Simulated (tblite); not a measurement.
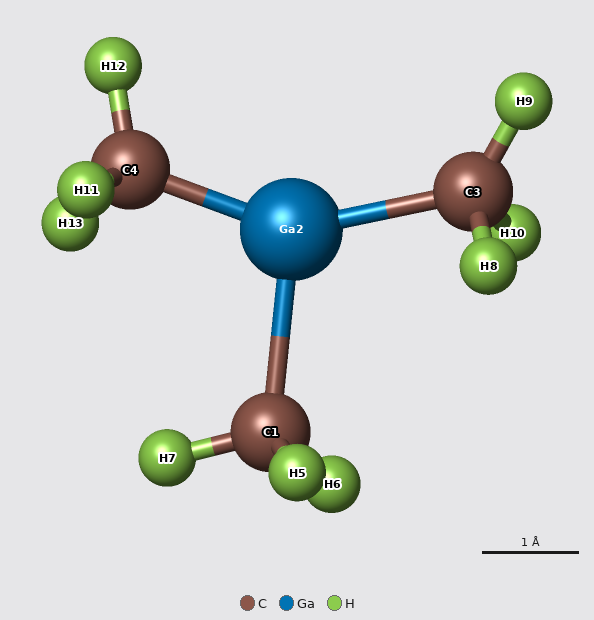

The input geometry (ball-and-stick view, seen on its broad side; atoms are numbered from 1 in the order of the input). Sticks mark near contacts. Bond lengths as drawn: C–Ga 1.80 to 2.13 Å and C–H 1.10 to 1.14 Å.

## Geometry relaxation of C3H9Ga (part 1 of 3)

The run: geometry relaxation of C3H9Ga, SMILES [CH3][Ga]([CH3])[CH3]. Method and program: GFN2-xTB geometry optimisation, gas phase (tblite 0.8.0).

Input file
```
{"job": {"kind": "relax", "xc": "GFN2-xTB", "basis": "xTB"}, "charge": 0, "multiplicity": 1}
C     -0.589900     1.584100     0.261100
Ga     0.104600    -0.422000     0.140800
C      2.063700    -0.366100     0.244300
C     -1.359600    -1.383400    -0.252100
H     -0.224900     2.188700    -0.584200
H     -0.259200     2.139000     1.164900
H     -1.705500     1.602200     0.163500
H      2.198000     0.531200    -0.422800
H      2.823100    -1.143700     0.096900
H      2.158100     0.000100     1.298500
H     -1.649000    -1.137000    -1.283500
H     -1.325700    -2.505300    -0.154300
H     -2.242500    -1.086900     0.412800
```

The first line tells a small driver script what to run in tblite; the rest is the geometry in Å.

Launched with:
```bash
OMP_NUM_THREADS=1 python <driver script> task.json out
```

Log
```
step      E/eV     max force
  0    -329.75939    5.620
  1    -330.20525    1.481
  2    -330.29274    0.925
  3    -330.37226    0.682
  4    -330.41280    0.608
  5    -330.47070    0.808
  6    -330.51126    0.693
  7    -330.54533    0.428
  8    -330.57089    0.348
  9    -330.58831    0.324
 10    -330.60091    0.264
 11    -330.61041    0.209
 12    -330.61435    0.157
 13    -330.61669    0.152
 14    -330.62005    0.159
 15    -330.62545    0.251
 16    -330.63387    0.325
 17    -330.64504    0.386
 18    -330.65780    0.386
 19    -330.66861    0.240
 20    -330.67579    0.190
 21    -330.68175    0.179
 22    -330.68774    0.235
 23    -330.69405    0.253
 24    -330.70065    0.239
 25    -330.70739    0.273
 26    -330.71461    0.211
 27    -330.72172    0.193
 28    -330.72666    0.151
 29    -330.72892    0.132
 30    -330.72959    0.076
 31    -330.73037    0.077
 32    -330.73080    0.054
 33    -330.73129    0.051
 34    -330.73152    0.051
 35    -330.73208    0.059
 36    -330.73250    0.052
 37    -330.73282    0.041
 38    -330.73300    0.035
 39    -330.73314    0.025
 40    -330.73323    0.023
 41    -330.73329    0.022
 42    -330.73336    0.028
 43    -330.73349    0.034
 44    -330.73370    0.037
 45    -330.73398    0.044
 46    -330.73422    0.038
 47    -330.73437    0.030
 48    -330.73448    0.027
 49    -330.73458    0.020
 50    -330.73463    0.014
 51    -330.73465    0.008
```

Trajectory as extended XYZ (Å, eV, eV/Å), 52 frames, from step=0 to step=51
```
13
Properties=species:S:1:pos:R:3:forces:R:3 step=0 energy=-329.75939
C    -0.5899    1.5841    0.2611    0.0070  -0.0960  -0.0510
Ga    0.1046   -0.4220    0.1408    2.3280   3.5450   0.8510
C     2.0637   -0.3661    0.2443    0.6120   0.5430   0.4160
C    -1.3596   -1.3834   -0.2521   -4.4100  -3.4820  -0.0960
H    -0.2249    2.1887   -0.5842    0.0420  -0.1520   0.0770
H    -0.2592    2.1390    1.1649   -0.4140  -0.2960  -0.3460
H    -1.7055    1.6022    0.1635    0.7280   0.0390   0.3680
H     2.1980    0.5312   -0.4228    0.4860  -0.6900   0.5190
H     2.8231   -1.1437    0.0969   -0.2710   0.2660  -0.1930
H     2.1581    0.0001    1.2985    0.3150  -0.0030  -0.5440
H    -1.6490   -1.1370   -1.2835   -0.1750  -0.1760   0.0650
H    -1.3257   -2.5053   -0.1543   -0.0700   0.6650  -0.3290
H    -2.2425   -1.0869    0.4128    0.8200  -0.1620  -0.7370
13
Properties=species:S:1:pos:R:3:forces:R:3 step=1 energy=-330.20525
C    -0.5898    1.5828    0.2604    0.1010   0.0860  -0.0830
Ga    0.1379   -0.3713    0.1529   -0.5980   1.3510   0.1010
C     2.0725   -0.3583    0.2503    0.7470   0.2540   0.2590
C    -1.4226   -1.4331   -0.2535   -0.7250  -0.3120  -0.0090
H    -0.2243    2.1866   -0.5831    0.0540  -0.1030   0.0250
H    -0.2652    2.1347    1.1600   -0.3200  -0.1810  -0.1810
H    -1.6951    1.6028    0.1688    0.4690  -0.0010   0.3060
H     2.2049    0.5213   -0.4154    0.5970  -0.3410   0.3030
H     2.8193   -1.1399    0.0941   -0.1800   0.1600  -0.1790
H     2.1626    0.0001    1.2908    0.4330   0.1400  -0.1510
H    -1.6515   -1.1396   -1.2826   -0.3050  -0.2590  -0.0300
H    -1.3267   -2.4958   -0.1590   -0.1620  -0.7180  -0.1940
H    -2.2308   -1.0892    0.4022   -0.1110  -0.0760  -0.1660
13
Properties=species:S:1:pos:R:3:forces:R:3 step=2 energy=-330.29274
C    -0.5881    1.5841    0.2589    0.1090   0.1540  -0.0780
Ga    0.1310   -0.3425    0.1560   -0.5680   0.7300  -0.0030
C     2.0864   -0.3531    0.2554    0.1750   0.1830   0.1730
C    -1.4418   -1.4437   -0.2538    0.0060  -0.1430  -0.1090
H    -0.2233    2.1845   -0.5825    0.0790  -0.0240  -0.0490
H    -0.2713    2.1312    1.1563   -0.2180  -0.0690  -0.0340
H    -1.6858    1.6028    0.1746    0.2310   0.0000   0.2410
H     2.2160    0.5144   -0.4094    0.6440  -0.1020   0.1360
H     2.8157   -1.1367    0.0907   -0.0150  -0.0390  -0.1820
H     2.1706    0.0025    1.2873    0.4920   0.2020   0.0890
H    -1.6570   -1.1443   -1.2830   -0.3370  -0.2680  -0.0530
H    -1.3296   -2.5073   -0.1629   -0.1840  -0.5900  -0.1660
H    -2.2315   -1.0908    0.3982   -0.4130  -0.0330   0.0350
13
Properties=species:S:1:pos:R:3:forces:R:3 step=3 energy=-330.37226
C    -0.5837    1.5894    0.2555    0.0350   0.2670  -0.0460
Ga    0.1142   -0.2974    0.1592   -0.3070  -0.1570  -0.1080
C     2.1006   -0.3436    0.2644   -0.3080  -0.0320   0.0710
C    -1.4607   -1.4607   -0.2575    0.4330   0.0450   0.0060
H    -0.2202    2.1824   -0.5836    0.1100   0.1200  -0.1590
H    -0.2822    2.1265    1.1526   -0.0450   0.1140   0.1790
H    -1.6723    1.6029    0.1860   -0.1060   0.0210   0.1220
H     2.2429    0.5061   -0.4008    0.6470   0.2030  -0.0710
H     2.8128   -1.1357    0.0829   -0.0090  -0.1340  -0.1240
H     2.1908    0.0101    1.2871    0.5280   0.2370   0.3140
H    -1.6708   -1.1555   -1.2848   -0.3450  -0.2770  -0.0860
H    -1.3370   -2.5305   -0.1707   -0.2060  -0.2740  -0.1270
H    -2.2430   -1.0930    0.3957   -0.4260  -0.1310   0.0290
13
Properties=species:S:1:pos:R:3:forces:R:3 step=4 energy=-330.41280
C    -0.5811    1.5969    0.2530   -0.0370   0.2990  -0.0050
Ga    0.1016   -0.2753    0.1594   -0.0840  -0.5310  -0.1320
C     2.1036   -0.3393    0.2705   -0.3460  -0.0030   0.0350
C    -1.4663   -1.4703   -0.2587    0.3840   0.0880   0.0480
H    -0.2167    2.1834   -0.5869    0.1010   0.1930  -0.1770
H    -0.2888    2.1260    1.1537    0.0430   0.1970   0.2370
H    -1.6668    1.6034    0.1941   -0.2330   0.0520   0.0440
H     2.2683    0.5050   -0.3974    0.5670   0.2100  -0.0670
H     2.8104   -1.1369    0.0767   -0.0930  -0.1190  -0.0580
H     2.2105    0.0180    1.2920    0.4930   0.1750   0.2570
H    -1.6840   -1.1663   -1.2872   -0.3040  -0.2840  -0.0320
H    -1.3445   -2.5467   -0.1772   -0.2010  -0.0490  -0.0940
H    -2.2551   -1.0969    0.3938   -0.2890  -0.2290  -0.0550
13
Properties=species:S:1:pos:R:3:forces:R:3 step=5 energy=-330.47070
C    -0.5785    1.6146    0.2495   -0.1240   0.2350   0.0630
Ga    0.0824   -0.2535    0.1572    0.2280  -0.7660  -0.1220
C     2.1031   -0.3317    0.2806   -0.1150   0.1470  -0.0060
C    -1.4702   -1.4835   -0.2589    0.1010   0.0500   0.0180
H    -0.2094    2.1894   -0.5956    0.0370   0.2530  -0.1100
H    -0.2976    2.1298    1.1602    0.1360   0.2640   0.2050
H    -1.6634    1.6056    0.2071   -0.2980   0.1240  -0.0690
H     2.3182    0.5066   -0.3926    0.3440   0.0800   0.0450
H     2.8033   -1.1404    0.0666   -0.2810  -0.0390   0.0680
H     2.2508    0.0330    1.3032    0.3580   0.0140   0.0180
H    -1.7102   -1.1889   -1.2908   -0.1940  -0.2680   0.0780
H    -1.3601   -2.5711   -0.1889   -0.1570   0.2530  -0.0270
H    -2.2772   -1.1089    0.3882   -0.0380  -0.3450  -0.1620
13
Properties=species:S:1:pos:R:3:forces:R:3 step=6 energy=-330.51126
C    -0.5788    1.6320    0.2481   -0.1370   0.0740   0.0950
Ga    0.0716   -0.2509    0.1532    0.3690  -0.5810  -0.0770
C     2.1018   -0.3230    0.2881    0.1760   0.2470  -0.0170
C    -1.4712   -1.4921   -0.2591   -0.1810  -0.0340  -0.0480
H    -0.2034    2.1986   -0.6038   -0.0510   0.2280   0.0300
H    -0.3016    2.1374    1.1686    0.1540   0.2430   0.0760
H    -1.6662    1.6097    0.2154   -0.2240   0.1870  -0.1320
H     2.3618    0.5088   -0.3878    0.1360  -0.0280   0.1270
H     2.7924   -1.1434    0.0605   -0.3880   0.0050   0.1490
H     2.2874    0.0442    1.3115    0.2070  -0.1110  -0.1690
H    -1.7333   -1.2109   -1.2920   -0.0960  -0.2140   0.1100
H    -1.3746   -2.5850   -0.1980   -0.0850   0.3450   0.0340
H    -2.2946   -1.1244    0.3811    0.1200  -0.3620  -0.1770
13
Properties=species:S:1:pos:R:3:forces:R:3 step=7 energy=-330.54533
C    -0.5814    1.6473    0.2487   -0.0990  -0.0960   0.0930
Ga    0.0685   -0.2600    0.1482    0.3750  -0.1970  -0.0220
C     2.1041   -0.3114    0.2939    0.3520   0.2440  -0.0110
C    -1.4737   -1.4988   -0.2605   -0.3400  -0.0920  -0.1000
H    -0.1996    2.2104   -0.6096   -0.1420   0.1470   0.1930
H    -0.3021    2.1483    1.1767    0.1200   0.1670  -0.0910
H    -1.6726    1.6168    0.2197   -0.0840   0.2310  -0.1530
H     2.4003    0.5106   -0.3817   -0.0110  -0.0480   0.1270
H     2.7761   -1.1463    0.0583   -0.3860  -0.0160   0.1730
H     2.3216    0.0515    1.3154    0.0780  -0.1680  -0.2300
H    -1.7543   -1.2330   -1.2912   -0.0280  -0.1270   0.0460
H    -1.3881   -2.5907   -0.2048    0.0020   0.2470   0.0830
H    -2.3075   -1.1438    0.3726    0.1640  -0.2930  -0.1060
13
Properties=species:S:1:pos:R:3:forces:R:3 step=8 energy=-330.57089
C    -0.5851    1.6562    0.2509   -0.0450  -0.1790   0.0660
Ga    0.0729   -0.2717    0.1438    0.2640   0.1270   0.0120
C     2.1113   -0.2989    0.2975    0.3090   0.1400  -0.0100
C    -1.4794   -1.5042   -0.2636   -0.2740  -0.0750  -0.1120
H    -0.1999    2.2217   -0.6097   -0.1890   0.0620   0.2850
H    -0.2998    2.1596    1.1808    0.0650   0.0780  -0.1990
H    -1.6793    1.6265    0.2195    0.0310   0.2360  -0.1330
H     2.4276    0.5121   -0.3756   -0.0470   0.0220   0.0450
H     2.7574   -1.1494    0.0602   -0.2830  -0.0930   0.1390
H     2.3475    0.0536    1.3147    0.0210  -0.1430  -0.1380
H    -1.7700   -1.2511   -1.2902   -0.0120  -0.0420  -0.0800
H    -1.3977   -2.5903   -0.2077    0.0770   0.0360   0.1060
H    -2.3145   -1.1631    0.3654    0.0850  -0.1700   0.0190
13
Properties=species:S:1:pos:R:3:forces:R:3 step=9 energy=-330.58831
C    -0.5885    1.6594    0.2536   -0.0080  -0.1720   0.0350
Ga    0.0808   -0.2781    0.1407    0.1000   0.2710   0.0170
C     2.1213   -0.2877    0.2999    0.1430   0.0180  -0.0240
C    -1.4873   -1.5089   -0.2680   -0.0790  -0.0270  -0.0960
H    -0.2037    2.2311   -0.6044   -0.1770   0.0110   0.2710
H    -0.2969    2.1692    1.1800    0.0220   0.0120  -0.2090
H    -1.6837    1.6381    0.2169    0.0750   0.2070  -0.0910
H     2.4468    0.5141   -0.3709   -0.0170   0.1020  -0.0530
H     2.7389   -1.1539    0.0641   -0.1540  -0.1720   0.0790
H     2.3669    0.0526    1.3123    0.0180  -0.0810   0.0180
H    -1.7817   -1.2650   -1.2915   -0.0210   0.0140  -0.1790
H    -1.4029   -2.5900   -0.2078    0.1270  -0.1300   0.1040
H    -2.3187   -1.1800    0.3610   -0.0280  -0.0520   0.1290
13
Properties=species:S:1:pos:R:3:forces:R:3 step=10 energy=-330.60091
C    -0.5913    1.6594    0.2563   -0.0020  -0.1120   0.0110
Ga    0.0878   -0.2772    0.1387   -0.0480   0.2600   0.0020
C     2.1312   -0.2786    0.3015   -0.0050  -0.0560  -0.0360
C    -1.4948   -1.5136   -0.2731    0.0790   0.0070  -0.0650
H    -0.2096    2.2387   -0.5958   -0.1230  -0.0020   0.1770
H    -0.2946    2.1768    1.1758    0.0030  -0.0240  -0.1410
H    -1.6856    1.6508    0.2137    0.0550   0.1570  -0.0480
H     2.4629    0.5176   -0.3682    0.0170   0.1210  -0.1040
H     2.7218   -1.1608    0.0680   -0.0600  -0.2010   0.0260
H     2.3835    0.0509    1.3114    0.0230  -0.0350   0.1220
H    -1.7919   -1.2760   -1.2959   -0.0230   0.0320  -0.1910
H    -1.4050   -2.5930   -0.2063    0.1560  -0.1670   0.0850
H    -2.3232   -1.1942    0.3600   -0.0720   0.0190   0.1620
13
Properties=species:S:1:pos:R:3:forces:R:3 step=11 energy=-330.61041
C    -0.5936    1.6578    0.2586   -0.0210  -0.0150  -0.0060
Ga    0.0924   -0.2704    0.1370   -0.1440   0.1500  -0.0210
C     2.1397   -0.2717    0.3024   -0.0860  -0.0750  -0.0280
C    -1.5007   -1.5183   -0.2786    0.1410   0.0220  -0.0230
H    -0.2166    2.2451   -0.5856   -0.0440   0.0100   0.0390
H    -0.2930    2.1826    1.1699    0.0030  -0.0370  -0.0270
H    -1.6859    1.6644    0.2105   -0.0060   0.0990  -0.0050
H     2.4777    0.5224   -0.3675    0.0320   0.0640  -0.0920
H     2.7061   -1.1703    0.0715   -0.0180  -0.1590  -0.0110
H     2.3985    0.0491    1.3129    0.0130  -0.0200   0.1270
H    -1.8013   -1.2850   -1.3032   -0.0080   0.0170  -0.1150
H    -1.4040   -2.5988   -0.2038    0.1650  -0.0940   0.0520
H    -2.3282   -1.2059    0.3618   -0.0280   0.0380   0.1110
13
Properties=species:S:1:pos:R:3:forces:R:3 step=12 energy=-330.61435
C    -0.5950    1.6563    0.2595   -0.0410   0.0560  -0.0120
Ga    0.0921   -0.2638    0.1362   -0.1420   0.0480  -0.0350
C     2.1422   -0.2703    0.3022   -0.0820  -0.0460  -0.0060
C    -1.5015   -1.5200   -0.2812    0.1060   0.0210  -0.0010
H    -0.2204    2.2476   -0.5804    0.0020   0.0260  -0.0390
H    -0.2922    2.1839    1.1666    0.0090  -0.0330   0.0420
H    -1.6859    1.6718    0.2090   -0.0530   0.0680   0.0150
H     2.4830    0.5251   -0.3689    0.0250  -0.0140  -0.0420
H     2.6994   -1.1769    0.0729   -0.0280  -0.0950  -0.0190
H     2.4038    0.0475    1.3153   -0.0040  -0.0330   0.0590
H    -1.8046   -1.2879   -1.3081    0.0090  -0.0120  -0.0240
H    -1.3998   -2.6026   -0.2015    0.1550  -0.0030   0.0270
H    -2.3299   -1.2096    0.3646    0.0420   0.0160   0.0370
13
Properties=species:S:1:pos:R:3:forces:R:3 step=13 energy=-330.61669
C    -0.5964    1.6559    0.2596   -0.0510   0.0960  -0.0150
Ga    0.0895   -0.2597    0.1354   -0.0990  -0.0040  -0.0370
C     2.1416   -0.2713    0.3016   -0.0560  -0.0220   0.0090
C    -1.4997   -1.5200   -0.2823    0.0560   0.0110   0.0070
H    -0.2224    2.2486   -0.5786    0.0210   0.0350  -0.0680
H    -0.2916    2.1833    1.1655    0.0090  -0.0260   0.0670
H    -1.6866    1.6762    0.2082   -0.0720   0.0570   0.0240
H     2.4836    0.5258   -0.3707    0.0160  -0.0750   0.0060
H     2.6967   -1.1816    0.0734   -0.0540  -0.0370  -0.0170
H     2.4040    0.0456    1.3172   -0.0170  -0.0460  -0.0080
H    -1.8046   -1.2881   -1.3109    0.0180  -0.0360   0.0380
H    -1.3940   -2.6038   -0.1996    0.1410   0.0550   0.0110
H    -2.3288   -1.2099    0.3669    0.0880  -0.0090  -0.0170
13
Properties=species:S:1:pos:R:3:forces:R:3 step=14 energy=-330.62005
C    -0.5994    1.6572    0.2595   -0.0570   0.1270  -0.0180
Ga    0.0843   -0.2549    0.1336   -0.0170  -0.0310  -0.0330
C     2.1392   -0.2735    0.3008   -0.0210  -0.0040   0.0220
C    -1.4956   -1.5193   -0.2836   -0.0090  -0.0070   0.0120
H    -0.2246    2.2505   -0.5774    0.0330   0.0430  -0.0800
H    -0.2904    2.1817    1.1655    0.0010  -0.0190   0.0750
H    -1.6894    1.6831    0.2076   -0.0760   0.0500   0.0360
H     2.4835    0.5252   -0.3731    0.0030  -0.1440   0.0640
H     2.6922   -1.1885    0.0738   -0.0950   0.0400  -0.0120
H     2.4028    0.0417    1.3194   -0.0330  -0.0590  -0.0870
H    -1.8035   -1.2886   -1.3135    0.0250  -0.0640   0.0990
H    -1.3827   -2.6036   -0.1964    0.1180   0.1060  -0.0080
H    -2.3250   -1.2101    0.3699    0.1270  -0.0380  -0.0700
13
Properties=species:S:1:pos:R:3:forces:R:3 step=15 energy=-330.62545
C    -0.6057    1.6624    0.2590   -0.0520   0.1400  -0.0220
Ga    0.0755   -0.2479    0.1296    0.1080  -0.0190  -0.0180
C     2.1348   -0.2770    0.2999    0.0100   0.0020   0.0320
C    -1.4886   -1.5183   -0.2857   -0.0740  -0.0330   0.0180
H    -0.2279    2.2553   -0.5768    0.0370   0.0510  -0.0760
H    -0.2883    2.1793    1.1669   -0.0200  -0.0100   0.0620
H    -1.6958    1.6965    0.2072   -0.0590   0.0450   0.0530
H     2.4850    0.5217   -0.3758   -0.0130  -0.2170   0.1260
H     2.6815   -1.1998    0.0743   -0.1400   0.1290  -0.0090
H     2.4019    0.0343    1.3218   -0.0550  -0.0670  -0.1680
H    -1.8023   -1.2917   -1.3164    0.0280  -0.0940   0.1490
H    -1.3619   -2.6015   -0.1914    0.0860   0.1370  -0.0320
H    -2.3170   -1.2122    0.3735    0.1440  -0.0660  -0.1150
13
Properties=species:S:1:pos:R:3:forces:R:3 step=16 energy=-330.63387
C    -0.6173    1.6743    0.2579   -0.0270   0.1240  -0.0240
Ga    0.0630   -0.2363    0.1221    0.2590   0.0400   0.0080
C     2.1276   -0.2819    0.2994    0.0210  -0.0090   0.0340
C    -1.4779   -1.5179   -0.2894   -0.1120  -0.0630   0.0260
H    -0.2329    2.2655   -0.5768    0.0300   0.0610  -0.0490
H    -0.2853    2.1763    1.1704   -0.0570   0.0050   0.0200
H    -1.7079    1.7212    0.2076   -0.0160   0.0410   0.0740
H     2.4913    0.5127   -0.3778   -0.0300  -0.2730   0.1740
H     2.6591   -1.2173    0.0749   -0.1740   0.2090  -0.0140
H     2.4029    0.0214    1.3234   -0.0830  -0.0620  -0.2240
H    -1.8021   -1.3009   -1.3192    0.0260  -0.1210   0.1730
H    -1.3263   -2.5971   -0.1841    0.0420   0.1360  -0.0610
H    -2.3030   -1.2190    0.3774    0.1200  -0.0870  -0.1360
```

Time and hardware: the GFN2-xTB geometry optimisation behind this (13 atoms in its input) needed 0.36 s on one thread of Arm Neoverse N1. The host was shared, so the time is rough.
